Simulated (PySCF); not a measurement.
## Electronic structure of C4H8BNO3 (SMILES NC(=O)[C@H]1CCOBO1) in real space

```yaml
atoms:
  - { symbol: N, position_ang: [-2.4342, -0.7980, 0.4582] }
  - { symbol: C, position_ang: [-1.8628, 0.3408, 0.0359] }
  - { symbol: O, position_ang: [-2.3738, 1.4350, 0.1157] }
  - { symbol: C, position_ang: [-0.4587, 0.1498, -0.5609] }
  - { symbol: C, position_ang: [0.5497, 1.0186, 0.1982] }
  - { symbol: C, position_ang: [1.9470, 0.7446, -0.3519] }
  - { symbol: O, position_ang: [2.2349, -0.6417, -0.3602] }
  - { symbol: B, position_ang: [1.2347, -1.5373, -0.4310] }
  - { symbol: O, position_ang: [-0.0806, -1.2144, -0.5311] }
  - { symbol: H, position_ang: [-3.3621, -0.7816, 0.8458] }
  - { symbol: H, position_ang: [-1.9491, -1.6690, 0.3183] }
  - { symbol: H, position_ang: [-0.5054, 0.4784, -1.6101] }
  - { symbol: H, position_ang: [0.2810, 2.0683, 0.0961] }
  - { symbol: H, position_ang: [0.5187, 0.7429, 1.2551] }
  - { symbol: H, position_ang: [2.7119, 1.2258, 0.2664] }
  - { symbol: H, position_ang: [2.0358, 1.1228, -1.3781] }
  - { symbol: H, position_ang: [1.5059, -2.6732, -0.4098] }
```

Geometry: GFN2-xTB.

Level of theory: PySCF, PBE0/pcSseg-1, SCF density, gas phase, non-relativistic.

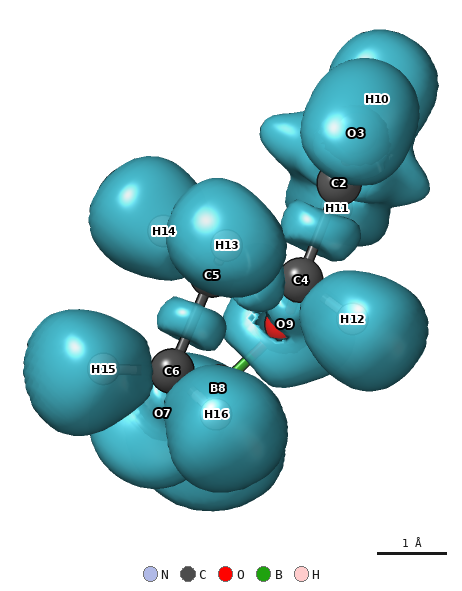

Figure 1. Isosurface of the electron localisation function at 0.75 (cyan), seen at an oblique angle. Only the valence region is drawn (cores and ρ < 0.01 e/Å³ removed).

Describe the localisation domains.

Answer. The ELF exceeds this value in three regions between bonded C–C atoms (shared pairs), six regions around hydrogen nuclei, three regions on O in which the atom's valence shell and bonds are merged and one joined region spread over several atoms (H, N), in which their bonds and any lone pairs are merged. Profiles from the grid: C–O (1.21 Å): the ELF peaks at about 0.85 between the atoms: a short, multiple covalent bond. C–N (1.34 Å): the ELF peaks at about 0.90 between the atoms; a covalent bond.

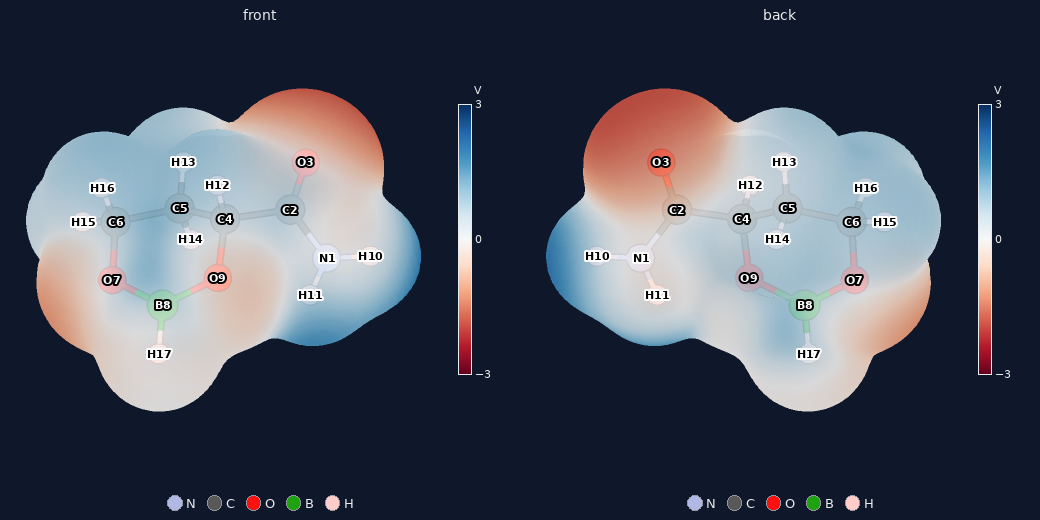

Figure 2. The electrostatic potential painted on the density surface at 0.002 e/bohr³, seen from the front and from behind; red is negative and blue positive.

Which sites attract a positive test charge, and which a negative one?

Answer. A positive charge is drawn to the negative regions and a negative charge to the positive ones. The most negative region (about −1.9 V, or −44 kcal/mol for a unit charge) lies over O3, the most positive (about +2.0 V, or +46 kcal/mol for a unit charge) over H10. O3 is a likely acceptor of a hydrogen bond.

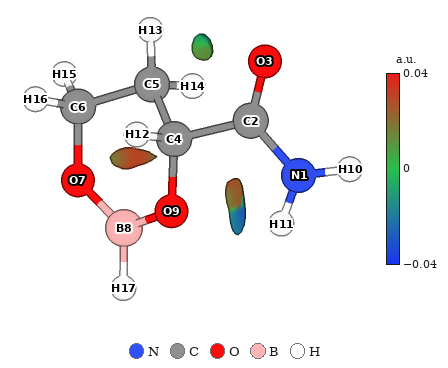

Figure 3. Non-covalent interaction (NCI) plot: the surface where the reduced density gradient is 0.5, for densities under 0.05 a.u., coloured by sign(λ₂)ρ; seen at a tilt.

Identify the weak interactions.

Answer.
- H11···O9 (2.1 Å): a hydrogen bond (blue, attractive)
- Near H13, O3 and C5: mostly steric crowding (olive to red)
- Inside the ring or cage of C4, C5, C6, O7, B8 and O9: steric crowding (red)

Cost: the PBE0/pcSseg-1 NMR shielding run behind this (17 atoms in its input) took 70 s of wall time on one thread of Arm Neoverse N1, with a peak memory of 0.85 GiB. The host was shared with other jobs.
